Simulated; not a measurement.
# States layer by layer in 1T-TaSSe under 1T-TaSe₂

The density of states of 1T-TaSSe under 1T-TaSe₂, projected onto the atoms of each layer (PBE-D3(BJ), 18 × 18 k-points in the plane). Symbols along the top name the layers, the dashed line is the Fermi level. The brightest or darkest 1 % of values share one colour.

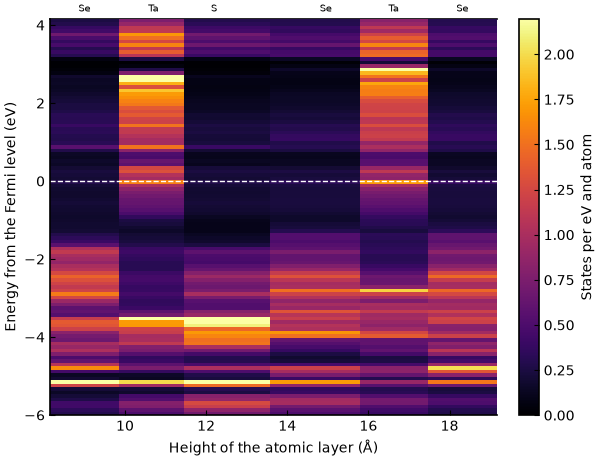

Within 1 eV of the Fermi level the Ta layer at 10.7 Å has the most states, 0.83 per eV and atom, and the S layer at 12.2 Å the fewest, 0.20. Only some of the empty bands were computed, so the map stops below the last of them and may lack states near its top. Spin–orbit coupling is left out. Both sheets share one cell in the plane, so at least one of them is strained.

The run (SCF, bands and DOS, PBE-D3(BJ), Ta2Se3S, 6 atoms, k-mesh 18×18×1, cutoff 420 eV) took 29 s on 4 threads of Arm Neoverse V2, shared host.
